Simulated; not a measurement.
**Si2H6O4: molecular dynamics (part 1 of 3)**

Si2H6O4, computed with RHF/6-31G*.

It belongs to a series of runs on one base structure; here: dynamics from the start.

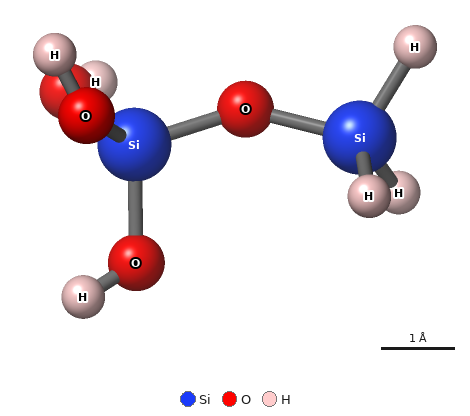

Fig. 1: The input geometry (ball-and-stick view, seen at a tilt).

### Key numbers

```json
{"quantity": "outcome", "value": "finished"}
{"quantity": "mean temperature over the second half", "value": "794 K"}
{"quantity": "trajectory", "value": "166 steps, 83 fs"}
{"quantity": "ensemble", "value": "nvt_nose_hoover"}
{"quantity": "temperature in the input", "value": "1500.0 K"}
{"quantity": "time step", "value": "0.5 fs"}
{"quantity": "potential energy (last step)", "value": "−23973.0598 eV"}
{"quantity": "mean-field energy (last step)", "value": "−23973.0598 eV"}
{"quantity": "largest force (length of the vector) (last step)", "value": "4.077 eV/Å"}
{"quantity": "hardware", "value": "2 threads of Arm Neoverse V1, 24 GiB of memory available, shared host"}
{"quantity": "wall time", "value": "4.6 min (CPU time 8.9 min)"}
{"quantity": "peak memory", "value": "0.24 GiB"}
```

### Remarks

So short a trajectory is not equilibrated. The temperature stays far from the 1500 K of the thermostat over the second half: the run isn't equilibrated.

### The input
```yaml
crystal:
  periodic: [false, false, false]
  atoms:
    - { symbol: Si, position_ang: [-0.294813, -0.31889, -0.051299] }
    - { symbol: O, position_ang: [-0.690849, -0.808862, 1.437108] }
    - { symbol: Si, position_ang: [-1.322848, -0.332962, 2.875753] }
    - { symbol: H, position_ang: [-2.782511, -0.529428, 2.871806] }
    - { symbol: H, position_ang: [-0.728812, -1.162625, 3.937242] }
    - { symbol: H, position_ang: [-1.022471, 1.084111, 3.139451] }
    - { symbol: O, position_ang: [1.190438, 0.335616, -0.169793] }
    - { symbol: H, position_ang: [1.908625, -0.253444, -0.353558] }
    - { symbol: O, position_ang: [-1.373403, 0.831975, -0.452742] }
    - { symbol: H, position_ang: [-1.134941, 1.432658, -1.144504] }
    - { symbol: O, position_ang: [-0.294601, -1.620416, -1.035196] }
    - { symbol: H, position_ang: [-0.949613, -2.286931, -0.884467] }
basis:
  gaussian: { orbitals: "6-31G*" }
hamiltonian:
  xc: hf
md:
  timestep: 0.5
  n_steps: 166
  ensemble: nvt_nose_hoover
  temperature: 1500.0
  initial_velocities: maxwell_boltzmann
  seed: 605376
  nose_hoover: { tau: 100.0, chain_length: 1 }
```

Command:
```bash
dft run input.yaml --threads 2 --pin off --max-ram 3072MiB --backend cpu --events-out ev --progress --plain --runs-dir out
```

### The program's output
```
Engine: dft, aarch64-unknown-linux-gnu
Functional definition: HF
  exchange = exact_x
  correlation = 0
1094 factors; integrals over basis functions are off by at most 7.1e-4 eV
mean field evaluation 1: about -23967.9514 eV, gradient 5.6e1 eV
mean field evaluation 2: about -23968.0397 eV, gradient 5.6e1 eV
mean field evaluation 4: about -23973.6992 eV, gradient 3.2e0 eV
mean field evaluation 8: about -23973.7377 eV, gradient 2.8e-1 eV
mean field -23973.73792717 eV, -881.0186188402 hartree, gradient 1.1e-5 eV, S^2 0.000000; 0 other end points of the search recorded, 0 dependent functions left out
the calculation of the forces begins
reference -23973.73792717 eV, -881.0186188402 hartree; 33, 33 occupied and 77, 77 virtual orbitals, 1094 factors
md step     0: t =     0.00 fs  T =  1500.0 K  F+E_penalty+E_count = -23973.73792717 eV  E_kin = 1.938900 eV  conserved = -23971.79902718 eV  (34 SCF iters)
these checks for a lower state are left out or cut short: starts, cluster_reference, orbital_swaps, neighbouring_geometries, increment
1094 factors; integrals over basis functions are off by at most 7.1e-4 eV
mean field evaluation 16: about -23973.6986 eV, gradient 4.4e-1 eV
mean field -23973.69913603 eV, -881.0171932922 hartree, gradient 1.3e-5 eV, S^2 0.000000; 0 other end points of the search recorded, 0 dependent functions left out
the calculation of the forces begins
reference -23973.69913603 eV, -881.0171932922 hartree; 33, 33 occupied and 77, 77 virtual orbitals, 1094 factors
md step     1: t =     0.50 fs  T =  1470.7 K  F+E_penalty+E_count = -23973.69913603 eV  E_kin = 1.901006 eV  conserved = -23971.79812983 eV  (31 SCF iters)
[... from here on the SCF iterations and repeated set-up lines of each step are left out, up to the last step ...]
md step     2: t =     1.00 fs  T =  1394.0 K  F+E_penalty+E_count = -23973.59740040 eV  E_kin = 1.801837 eV  conserved = -23971.79556572 eV  (31 SCF iters)
md step     3: t =     1.50 fs  T =  1298.7 K  F+E_penalty+E_count = -23973.47164262 eV  E_kin = 1.678716 eV  conserved = -23971.79293785 eV  (31 SCF iters)
md step     4: t =     2.00 fs  T =  1213.7 K  F+E_penalty+E_count = -23973.36103032 eV  E_kin = 1.568814 eV  conserved = -23971.79224628 eV  (31 SCF iters)
md step     5: t =     2.50 fs  T =  1147.2 K  F+E_penalty+E_count = -23973.27641853 eV  E_kin = 1.482832 eV  conserved = -23971.79364865 eV  (31 SCF iters)
md step     6: t =     3.00 fs  T =  1085.1 K  F+E_penalty+E_count = -23973.19789153 eV  E_kin = 1.402651 eV  conserved = -23971.79534925 eV  (31 SCF iters)
md step     7: t =     3.50 fs  T =  1009.1 K  F+E_penalty+E_count = -23973.09997275 eV  E_kin = 1.304360 eV  conserved = -23971.79578458 eV  (31 SCF iters)
md step     8: t =     4.00 fs  T =   913.2 K  F+E_penalty+E_count = -23972.97502764 eV  E_kin = 1.180444 eV  conserved = -23971.79483397 eV  (32 SCF iters)
md step     9: t =     4.50 fs  T =   807.3 K  F+E_penalty+E_count = -23972.83647772 eV  E_kin = 1.043562 eV  conserved = -23971.79325749 eV  (32 SCF iters)
md step    10: t =     5.00 fs  T =   709.2 K  F+E_penalty+E_count = -23972.70811446 eV  E_kin = 0.916709 eV  conserved = -23971.79185039 eV  (32 SCF iters)
md step    11: t =     5.50 fs  T =   635.3 K  F+E_penalty+E_count = -23972.61176648 eV  E_kin = 0.821225 eV  conserved = -23971.79110070 eV  (32 SCF iters)
md step    12: t =     6.00 fs  T =   594.7 K  F+E_penalty+E_count = -23972.55920624 eV  E_kin = 0.768693 eV  conserved = -23971.79120001 eV  (32 SCF iters)
md step    13: t =     6.50 fs  T =   586.0 K  F+E_penalty+E_count = -23972.54877014 eV  E_kin = 0.757476 eV  conserved = -23971.79212609 eV  (32 SCF iters)
md step    14: t =     7.00 fs  T =   598.0 K  F+E_penalty+E_count = -23972.56568655 eV  E_kin = 0.773016 eV  conserved = -23971.79367273 eV  (32 SCF iters)
md step    15: t =     7.50 fs  T =   612.3 K  F+E_penalty+E_count = -23972.58568589 eV  E_kin = 0.791476 eV  conserved = -23971.79540769 eV  (33 SCF iters)
md step    16: t =     8.00 fs  T =   609.0 K  F+E_penalty+E_count = -23972.58234505 eV  E_kin = 0.787135 eV  conserved = -23971.79662963 eV  (32 SCF iters)
md step    17: t =     8.50 fs  T =   575.2 K  F+E_penalty+E_count = -23972.53837848 eV  E_kin = 0.743528 eV  conserved = -23971.79650794 eV  (32 SCF iters)
md step    18: t =     9.00 fs  T =   514.7 K  F+E_penalty+E_count = -23972.45805018 eV  E_kin = 0.665301 eV  conserved = -23971.79464746 eV  (33 SCF iters)
md step    19: t =     9.50 fs  T =   450.3 K  F+E_penalty+E_count = -23972.37177768 eV  E_kin = 0.581996 eV  conserved = -23971.79191321 eV  (32 SCF iters)
md step    20: t =    10.00 fs  T =   413.1 K  F+E_penalty+E_count = -23972.32189876 eV  E_kin = 0.533984 eV  conserved = -23971.79027389 eV  (33 SCF iters)
md step    21: t =    10.50 fs  T =   422.0 K  F+E_penalty+E_count = -23972.33374432 eV  E_kin = 0.545439 eV  conserved = -23971.79090501 eV  (35 SCF iters)
md step    22: t =    11.00 fs  T =   471.1 K  F+E_penalty+E_count = -23972.39888253 eV  E_kin = 0.608915 eV  conserved = -23971.79284575 eV  (32 SCF iters)
md step    23: t =    11.50 fs  T =   539.4 K  F+E_penalty+E_count = -23972.48843095 eV  E_kin = 0.697279 eV  conserved = -23971.79436704 eV  (32 SCF iters)
md step    24: t =    12.00 fs  T =   608.9 K  F+E_penalty+E_count = -23972.57822027 eV  E_kin = 0.787045 eV  conserved = -23971.79479682 eV  (32 SCF iters)
md step    25: t =    12.50 fs  T =   672.8 K  F+E_penalty+E_count = -23972.66006535 eV  E_kin = 0.869640 eV  conserved = -23971.79452500 eV  (34 SCF iters)
md step    26: t =    13.00 fs  T =   733.1 K  F+E_penalty+E_count = -23972.73714204 eV  E_kin = 0.947654 eV  conserved = -23971.79413696 eV  (33 SCF iters)
md step    27: t =    13.50 fs  T =   794.1 K  F+E_penalty+E_count = -23972.81519522 eV  E_kin = 1.026502 eV  conserved = -23971.79396479 eV  (33 SCF iters)
md step    28: t =    14.00 fs  T =   857.7 K  F+E_penalty+E_count = -23972.89683691 eV  E_kin = 1.108689 eV  conserved = -23971.79411771 eV  (34 SCF iters)
md step    29: t =    14.50 fs  T =   921.7 K  F+E_penalty+E_count = -23972.97928752 eV  E_kin = 1.191416 eV  conserved = -23971.79461780 eV  (34 SCF iters)
md step    30: t =    15.00 fs  T =   979.5 K  F+E_penalty+E_count = -23973.05391371 eV  E_kin = 1.266083 eV  conserved = -23971.79543044 eV  (34 SCF iters)
md step    31: t =    15.50 fs  T =  1020.6 K  F+E_penalty+E_count = -23973.10705278 eV  E_kin = 1.319173 eV  conserved = -23971.79640048 eV  (34 SCF iters)
md step    32: t =    16.00 fs  T =  1033.1 K  F+E_penalty+E_count = -23973.12301778 eV  E_kin = 1.335364 eV  conserved = -23971.79714115 eV  (32 SCF iters)
md step    33: t =    16.50 fs  T =  1008.9 K  F+E_penalty+E_count = -23973.09066659 eV  E_kin = 1.304118 eV  conserved = -23971.79701677 eV  (32 SCF iters)
md step    34: t =    17.00 fs  T =   950.9 K  F+E_penalty+E_count = -23973.01322090 eV  E_kin = 1.229178 eV  conserved = -23971.79547403 eV  (33 SCF iters)
md step    35: t =    17.50 fs  T =   878.2 K  F+E_penalty+E_count = -23972.91569995 eV  E_kin = 1.135202 eV  conserved = -23971.79284939 eV  (32 SCF iters)
md step    36: t =    18.00 fs  T =   820.6 K  F+E_penalty+E_count = -23972.83831243 eV  E_kin = 1.060688 eV  conserved = -23971.79085307 eV  (33 SCF iters)
md step    37: t =    18.50 fs  T =   799.7 K  F+E_penalty+E_count = -23972.81083331 eV  E_kin = 1.033715 eV  conserved = -23971.79120727 eV  (33 SCF iters)
md step    38: t =    19.00 fs  T =   812.2 K  F+E_penalty+E_count = -23972.82835554 eV  E_kin = 1.049842 eV  conserved = -23971.79348271 eV  (33 SCF iters)
md step    39: t =    19.50 fs  T =   833.7 K  F+E_penalty+E_count = -23972.85734898 eV  E_kin = 1.077677 eV  conserved = -23971.79556445 eV  (33 SCF iters)
md step    40: t =    20.00 fs  T =   840.6 K  F+E_penalty+E_count = -23972.86572837 eV  E_kin = 1.086495 eV  conserved = -23971.79608912 eV  (33 SCF iters)
md step    41: t =    20.50 fs  T =   824.9 K  F+E_penalty+E_count = -23972.84378421 eV  E_kin = 1.066327 eV  conserved = -23971.79529488 eV  (33 SCF iters)
md step    42: t =    21.00 fs  T =   794.5 K  F+E_penalty+E_count = -23972.80224355 eV  E_kin = 1.026943 eV  conserved = -23971.79411627 eV  (34 SCF iters)
md step    43: t =    21.50 fs  T =   762.2 K  F+E_penalty+E_count = -23972.75881057 eV  E_kin = 0.985284 eV  conserved = -23971.79330678 eV  (34 SCF iters)
md step    44: t =    22.00 fs  T =   737.9 K  F+E_penalty+E_count = -23972.72629203 eV  E_kin = 0.953823 eV  conserved = -23971.79320209 eV  (34 SCF iters)
md step    45: t =    22.50 fs  T =   723.1 K  F+E_penalty+E_count = -23972.70682398 eV  E_kin = 0.934702 eV  conserved = -23971.79380691 eV  (34 SCF iters)
md step    46: t =    23.00 fs  T =   711.1 K  F+E_penalty+E_count = -23972.69148437 eV  E_kin = 0.919226 eV  conserved = -23971.79490167 eV  (33 SCF iters)
md step    47: t =    23.50 fs  T =   689.5 K  F+E_penalty+E_count = -23972.66378465 eV  E_kin = 0.891305 eV  conserved = -23971.79608269 eV  (33 SCF iters)
md step    48: t =    24.00 fs  T =   645.3 K  F+E_penalty+E_count = -23972.60637368 eV  E_kin = 0.834169 eV  conserved = -23971.79674595 eV  (33 SCF iters)
md step    49: t =    24.50 fs  T =   572.6 K  F+E_penalty+E_count = -23972.51087183 eV  E_kin = 0.740144 eV  conserved = -23971.79614733 eV  (33 SCF iters)
md step    50: t =    25.00 fs  T =   480.9 K  F+E_penalty+E_count = -23972.38925410 eV  E_kin = 0.621641 eV  conserved = -23971.79381363 eV  (33 SCF iters)
md step    51: t =    25.50 fs  T =   399.3 K  F+E_penalty+E_count = -23972.27977300 eV  E_kin = 0.516194 eV  conserved = -23971.79045056 eV  (33 SCF iters)
md step    52: t =    26.00 fs  T =   366.4 K  F+E_penalty+E_count = -23972.23443302 eV  E_kin = 0.473557 eV  conserved = -23971.78834988 eV  (33 SCF iters)
md step    53: t =    26.50 fs  T =   404.7 K  F+E_penalty+E_count = -23972.28461651 eV  E_kin = 0.523169 eV  conserved = -23971.78954730 eV  (33 SCF iters)
md step    54: t =    27.00 fs  T =   501.2 K  F+E_penalty+E_count = -23972.41230064 eV  E_kin = 0.647909 eV  conserved = -23971.79324787 eV  (33 SCF iters)
md step    55: t =    27.50 fs  T =   614.7 K  F+E_penalty+E_count = -23972.56142141 eV  E_kin = 0.794593 eV  conserved = -23971.79664130 eV  (33 SCF iters)
md step    56: t =    28.00 fs  T =   705.1 K  F+E_penalty+E_count = -23972.67837594 eV  E_kin = 0.911427 eV  conserved = -23971.79791681 eV  (33 SCF iters)
md step    57: t =    28.50 fs  T =   754.5 K  F+E_penalty+E_count = -23972.74022896 eV  E_kin = 0.975283 eV  conserved = -23971.79721625 eV  (34 SCF iters)
md step    58: t =    29.00 fs  T =   768.1 K  F+E_penalty+E_count = -23972.75473372 eV  E_kin = 0.992814 eV  conserved = -23971.79557413 eV  (34 SCF iters)
md step    59: t =    29.50 fs  T =   763.3 K  F+E_penalty+E_count = -23972.74547980 eV  E_kin = 0.986611 eV  conserved = -23971.79393864 eV  (33 SCF iters)
md step    60: t =    30.00 fs  T =   758.6 K  F+E_penalty+E_count = -23972.73698008 eV  E_kin = 0.980597 eV  conserved = -23971.79288355 eV  (33 SCF iters)
md step    61: t =    30.50 fs  T =   766.2 K  F+E_penalty+E_count = -23972.74511230 eV  E_kin = 0.990414 eV  conserved = -23971.79265748 eV  (33 SCF iters)
md step    62: t =    31.00 fs  T =   788.4 K  F+E_penalty+E_count = -23972.77281727 eV  E_kin = 1.019025 eV  conserved = -23971.79326236 eV  (33 SCF iters)
md step    63: t =    31.50 fs  T =   817.5 K  F+E_penalty+E_count = -23972.81011776 eV  E_kin = 1.056729 eV  conserved = -23971.79444377 eV  (33 SCF iters)
md step    64: t =    32.00 fs  T =   839.9 K  F+E_penalty+E_count = -23972.83853234 eV  E_kin = 1.085624 eV  conserved = -23971.79562482 eV  (35 SCF iters)
md step    65: t =    32.50 fs  T =   842.5 K  F+E_penalty+E_count = -23972.84057694 eV  E_kin = 1.089068 eV  conserved = -23971.79593539 eV  (32 SCF iters)
md step    66: t =    33.00 fs  T =   823.7 K  F+E_penalty+E_count = -23972.81317243 eV  E_kin = 1.064662 eV  conserved = -23971.79465318 eV  (31 SCF iters)
md step    67: t =    33.50 fs  T =   799.3 K  F+E_penalty+E_count = -23972.77749365 eV  E_kin = 1.033158 eV  conserved = -23971.79217491 eV  (32 SCF iters)
md step    68: t =    34.00 fs  T =   797.2 K  F+E_penalty+E_count = -23972.77137280 eV  E_kin = 1.030438 eV  conserved = -23971.79046599 eV  (32 SCF iters)
md step    69: t =    34.50 fs  T =   835.5 K  F+E_penalty+E_count = -23972.81999468 eV  E_kin = 1.079924 eV  conserved = -23971.79135788 eV  (32 SCF iters)
md step    70: t =    35.00 fs  T =   904.4 K  F+E_penalty+E_count = -23972.91001687 eV  E_kin = 1.168975 eV  conserved = -23971.79422418 eV  (32 SCF iters)
md step    71: t =    35.50 fs  T =   972.4 K  F+E_penalty+E_count = -23972.99835400 eV  E_kin = 1.256874 eV  conserved = -23971.79673091 eV  (32 SCF iters)
md step    72: t =    36.00 fs  T =  1010.1 K  F+E_penalty+E_count = -23973.04565738 eV  E_kin = 1.305651 eV  conserved = -23971.79746534 eV  (31 SCF iters)
md step    73: t =    36.50 fs  T =  1006.9 K  F+E_penalty+E_count = -23973.03842841 eV  E_kin = 1.301479 eV  conserved = -23971.79667653 eV  (32 SCF iters)
md step    74: t =    37.00 fs  T =   970.0 K  F+E_penalty+E_count = -23972.98713461 eV  E_kin = 1.253833 eV  conserved = -23971.79527216 eV  (32 SCF iters)
md step    75: t =    37.50 fs  T =   915.4 K  F+E_penalty+E_count = -23972.91307764 eV  E_kin = 1.183250 eV  conserved = -23971.79395961 eV  (33 SCF iters)
md step    76: t =    38.00 fs  T =   858.9 K  F+E_penalty+E_count = -23972.83702727 eV  E_kin = 1.110152 eV  conserved = -23971.79306398 eV  (32 SCF iters)
md step    77: t =    38.50 fs  T =   811.4 K  F+E_penalty+E_count = -23972.77336873 eV  E_kin = 1.048845 eV  conserved = -23971.79267161 eV  (31 SCF iters)
md step    78: t =    39.00 fs  T =   777.9 K  F+E_penalty+E_count = -23972.72822645 eV  E_kin = 1.005481 eV  conserved = -23971.79278026 eV  (33 SCF iters)
md step    79: t =    39.50 fs  T =   756.7 K  F+E_penalty+E_count = -23972.69951690 eV  E_kin = 0.978075 eV  conserved = -23971.79332308 eV  (32 SCF iters)
md step    80: t =    40.00 fs  T =   741.3 K  F+E_penalty+E_count = -23972.67854841 eV  E_kin = 0.958200 eV  conserved = -23971.79405644 eV  (32 SCF iters)
md step    81: t =    40.50 fs  T =   723.9 K  F+E_penalty+E_count = -23972.65457698 eV  E_kin = 0.935651 eV  conserved = -23971.79444332 eV  (32 SCF iters)
md step    82: t =    41.00 fs  T =   701.6 K  F+E_penalty+E_count = -23972.62340774 eV  E_kin = 0.906865 eV  conserved = -23971.79384515 eV  (32 SCF iters)
md step    83: t =    41.50 fs  T =   683.2 K  F+E_penalty+E_count = -23972.59628350 eV  E_kin = 0.883066 eV  conserved = -23971.79227838 eV  (32 SCF iters)
md step    84: t =    42.00 fs  T =   686.7 K  F+E_penalty+E_count = -23972.59789741 eV  E_kin = 0.887628 eV  conserved = -23971.79109353 eV  (32 SCF iters)
md step    85: t =    42.50 fs  T =   724.4 K  F+E_penalty+E_count = -23972.64559304 eV  E_kin = 0.936300 eV  conserved = -23971.79195768 eV  (31 SCF iters)
md step    86: t =    43.00 fs  T =   785.9 K  F+E_penalty+E_count = -23972.72579098 eV  E_kin = 1.015834 eV  conserved = -23971.79461665 eV  (34 SCF iters)
md step    87: t =    43.50 fs  T =   841.6 K  F+E_penalty+E_count = -23972.79797820 eV  E_kin = 1.087889 eV  conserved = -23971.79692480 eV  (32 SCF iters)
md step    88: t =    44.00 fs  T =   864.4 K  F+E_penalty+E_count = -23972.82551846 eV  E_kin = 1.117352 eV  conserved = -23971.79730625 eV  (31 SCF iters)
md step    89: t =    44.50 fs  T =   847.4 K  F+E_penalty+E_count = -23972.79980524 eV  E_kin = 1.095348 eV  conserved = -23971.79593332 eV  (32 SCF iters)
md step    90: t =    45.00 fs  T =   804.1 K  F+E_penalty+E_count = -23972.73953716 eV  E_kin = 1.039414 eV  conserved = -23971.79387575 eV  (33 SCF iters)
md step    91: t =    45.50 fs  T =   757.6 K  F+E_penalty+E_count = -23972.67537994 eV  E_kin = 0.979223 eV  conserved = -23971.79208619 eV  (32 SCF iters)
```
